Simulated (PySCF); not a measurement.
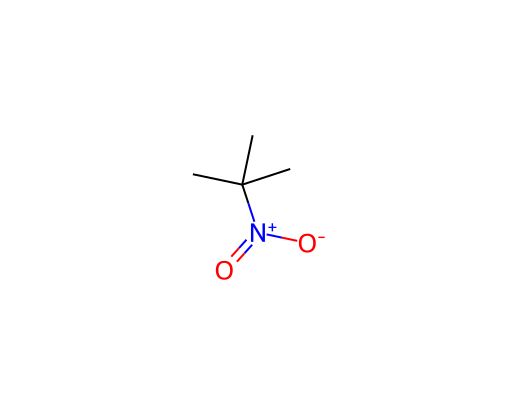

Question: Give its SMILES.

Answer: CC(C)(C)[N+](=O)[O-]

Question: What is the molecular formula?

Answer: C4H9NO2.

Question: An optimisation with PBE0-D3(BJ)/def2-SVP gave a structure of which point group?

Answer: Cs.

The parts below concern this one geometry. Atoms keep their numbers from picture to picture. The geometry was computed by an optimisation with PBE0-D3(BJ)/def2-SVP. No frequency run is at hand to confirm it as a minimum.

Shape

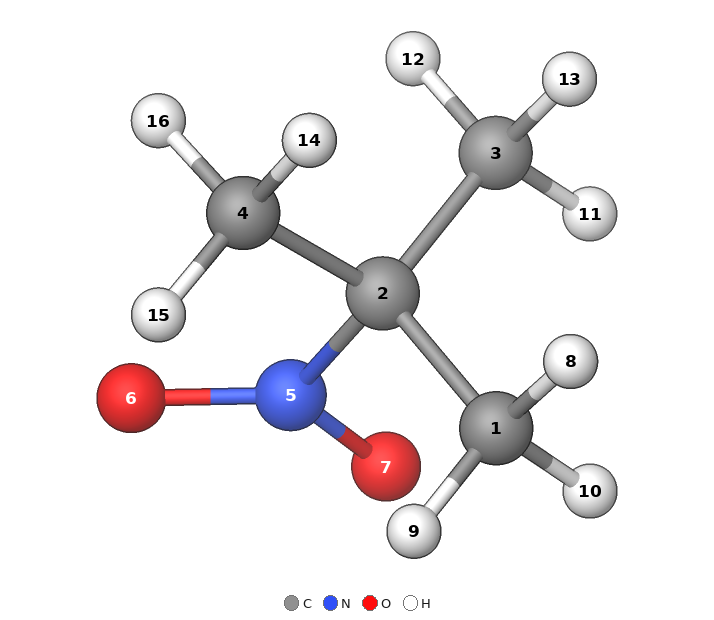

Numbered structure. No frequency run is at hand to confirm it as a minimum.

Question: Describe the coordination of atom 5.

Answer: N5 has 3 neighbours (C2 at 1.54, O6 at 1.21, O7 at 1.21 Å); the arrangement is trigonal planar.

Question: Describe the coordination of atom 4.

Answer: C4 has 4 neighbours (C2 at 1.52, H14 at 1.10, H15 at 1.10, H16 at 1.10 Å); the arrangement is tetrahedral.

Question: How are the neighbours of atom 2 arranged?

Answer: C2 has 4 neighbours (C1 at 1.52, C3 at 1.52, C4 at 1.52, N5 at 1.54 Å); the arrangement is tetrahedral.

Question: Describe the coordination of atom 1.

Answer: C1 has 4 neighbours (C2 at 1.52, H8 at 1.10, H9 at 1.10, H10 at 1.10 Å); the arrangement is tetrahedral.

Question: What is the dihedral angle C3–C2–N5–O7?

Answer: 59° in size, that is gauche.

Polarisability

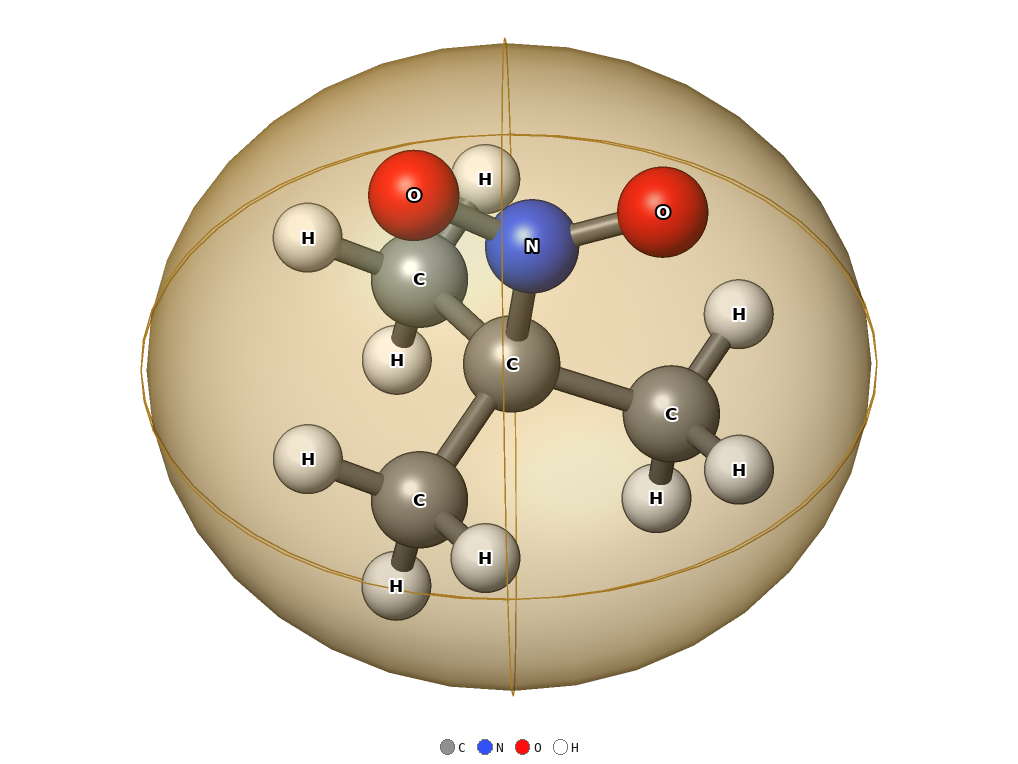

The ellipsoid shows the static dipole polarisability: its half-axes are proportional to the principal values. No frequency run is at hand to confirm it as a minimum. Level of theory: B3LYP/def2-SVPD (PySCF 2.14.0).

Question: How large and how anisotropic is the polarisability?

Answer: Principal values 60.1, 68.1, 71.3 bohr³; mean 66.5 bohr³ (9.85 Å³); anisotropy 10.0 bohr³, so the longest axis is 1.19 times the shortest.

Excitation

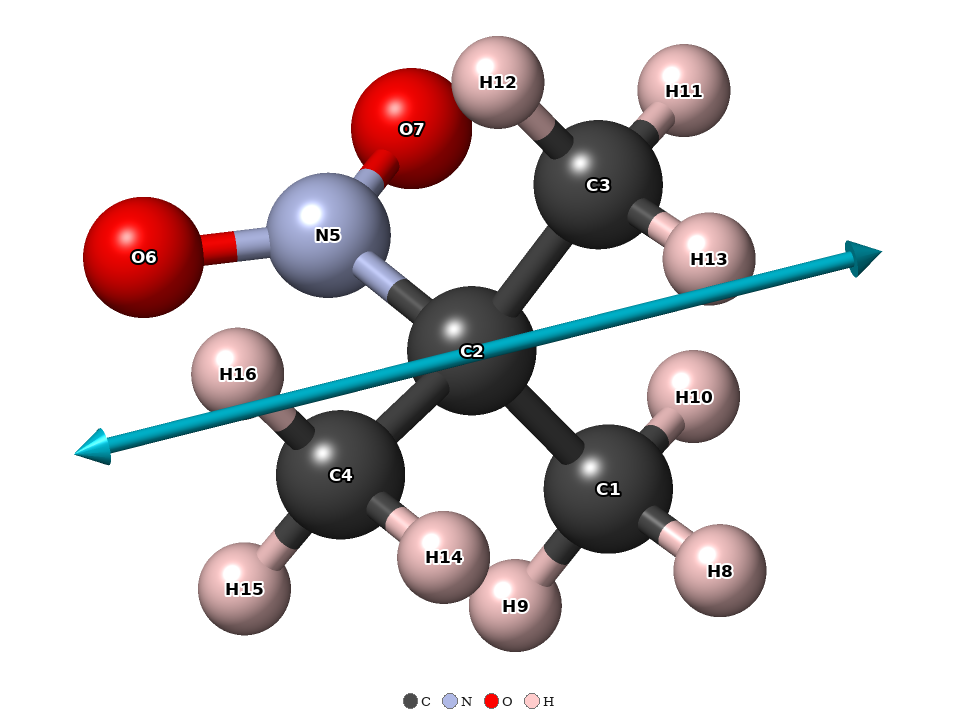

The double arrow shows the direction of the transition dipole to excited singlet state 5 (its length means nothing). No frequency run is at hand to confirm it as a minimum. Properties computed with TDDFT B3LYP/def2-SVPD, vertical, gas phase, core orbitals frozen in the response (PySCF 2.14.0).

Question: Give its energy, strength and character.

Answer: 7.15 eV (173 nm), oscillator strength 0.095, of mixed character, with the largest part HOMO−4 → LUMO (weight 0.49); transition dipole 1.87 D.

Core levels

No frequency run is at hand to confirm it as a minimum. Method: delta-SCF UKS SCAN, pcX-2 on the ionised atom, pcseg-1 elsewhere, spin-free X2C (PySCF 2.14.0).

Give the core-electron binding energies (to vacuum) of C1 1s, C2 1s, N5 1s, O6 1s.

```json
{"atom": "C1", "level": "1s", "binding energy (eV)": "291.2"}
{"atom": "C2", "level": "1s", "binding energy (eV)": "292.3"}
{"atom": "N5", "level": "1s", "binding energy (eV)": "411.4"}
{"atom": "O6", "level": "1s", "binding energy (eV)": "538.7"}
```

Timing: 3 timed runs behind this (inputs of 16 atoms) took 36 s to 3.3 min of wall time each, on one thread of Intel Xeon 6975P-C. For example: PBE0-D3(BJ)/def2-SVP geometry optimisation, 37 s; TDDFT B3LYP/def2-SVPD, 3.3 min. This isn't a like-for-like benchmark. The hosts were shared, so the times are rough.
